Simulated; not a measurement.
**CH$_{2}$BSi (doublet): density, localisation and related maps**

Input

```
crystal:
  periodic: [false, false, false]
  atoms:
    - { symbol: B, position_ang: [-0.99378, -1.10627, 0.12223] }
    - { symbol: C, position_ang: [-0.19678, -0.01779, -0.00669] }
    - { symbol: Si, position_ang: [0.67236, 1.48299, -0.24296] }
    - { symbol: H, position_ang: [-1.60368, -2.07112, 0.24934] }
    - { symbol: H, position_ang: [2.12189, 1.71218, -0.12192] }
magnetization:
  spin_polarized: true
  initial_magnetization: 1
basis:
  gaussian: { orbitals: def2-SVP }
hamiltonian:
  xc: pbe0
relax:
  f_tol: 0.02
  max_steps: 50
output:
  orbitals: {}
```

Command:

```sh
dft run input.yaml --threads 1 --pin off --max-ram 2048MiB --backend cpu --events-out ev --progress --plain --runs-dir out
```

The fields are those of the relaxed geometry.

Level of theory: UKS PBE0/def2-SVP.

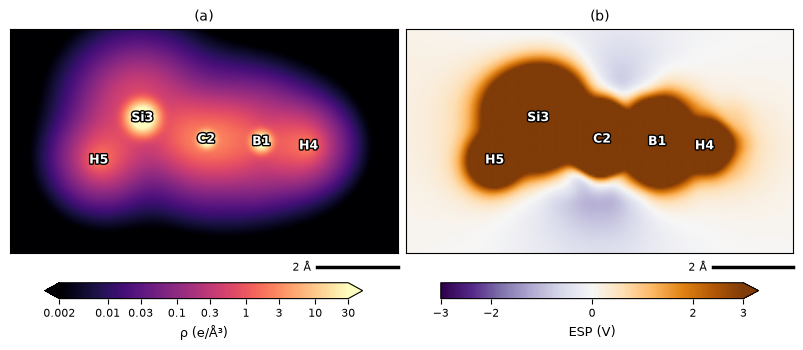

Figure 1. (a) electron density; (b) molecular electrostatic potential on the molecular plane.

Question: Describe what can be read from this map.

Answer:
- The plane passes through B, C, Si and H nuclei.
- C–B (1.37 Å): ρ is about 1.8 e/Å³ halfway.
- C–Si (1.70 Å): the density is about 1.1 e/Å³ at the midpoint.
- B–H (1.19 Å): ρ is about 1.2 e/Å³ halfway.
- Si–H (1.52 Å): ρ is about 0.73 e/Å³ halfway.
- In this plane, outside the dense part of the molecule, the potential is most negative (−1.1 V) near C2.

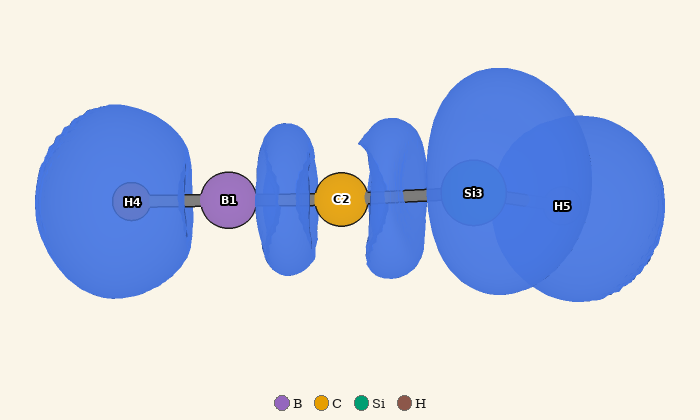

Figure 2. Isosurface of the ELF at 0.8 (blue), seen from one side. Core shells and regions of very low density are left out.

Question: Where are the electrons localised?

Answer: The surface consists of one region between bonded B–C atoms (shared pairs), one region between bonded C–Si atoms (shared pairs), two regions around hydrogen nuclei and one lobe on Si, pointing away from the bonds (non-bonding electrons). Profiles from the grid: C–B (1.37 Å): the ELF peaks at about 0.90 between the atoms; localised, covalent bonding. C–Si (1.70 Å): the ELF peaks at about 0.90 between the atoms: localised, covalent bonding.

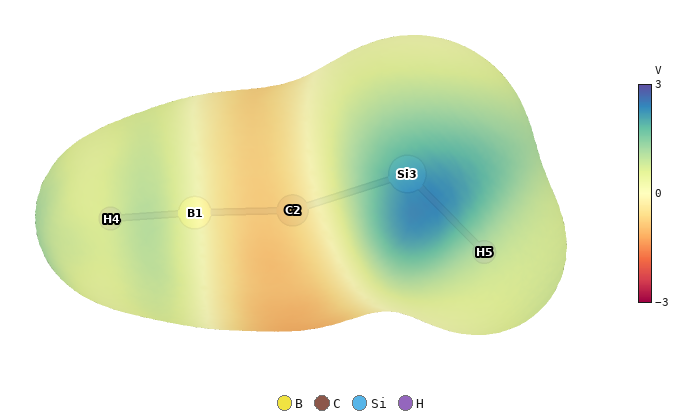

Figure 3. The electrostatic potential painted on the density surface at 0.004 e/bohr³, seen at a tilt; red is negative and blue positive.

Question: Describe the electrostatic potential map.

Answer: The most negative region (about −1.1 V) lies over C2, the most positive (about +2.4 V) over Si3.

Time and hardware: the PBE0/def2-SVP relaxation behind this (5 atoms in its input) needed 17 s of wall time on one thread of Intel Xeon 6975P-C (Granite Rapids). The host was shared with other jobs. The program was a development build.
